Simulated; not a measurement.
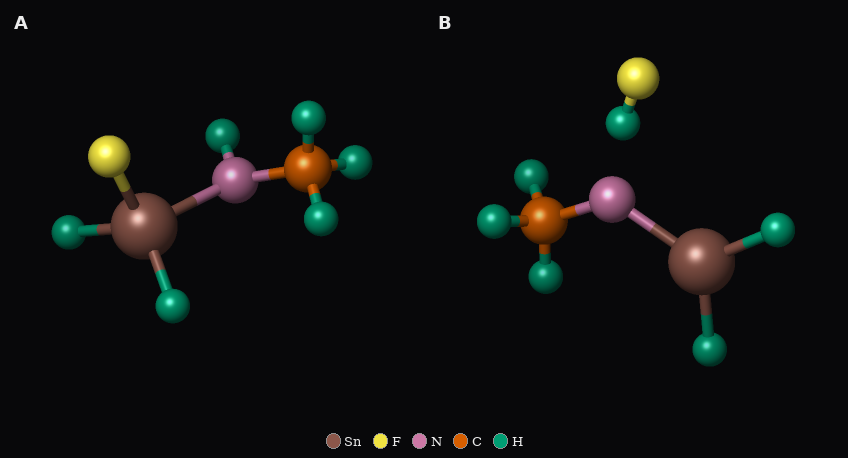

2 stationary structures of one formula. Geometries: PBE0-D4/def2-TZVP. Electronic energies: CCSD(T)/CBS (MP2 limit from def2-TZVPP and def2-QZVPP plus CCSD(T) − MP2), without zero-point energy. Each is one conformer, not always the lowest.

Question: Which is lowest in energy, and by how much?

Answer: A is lowest (a minimum); B lies 230.4 kJ/mol above it (a minimum).
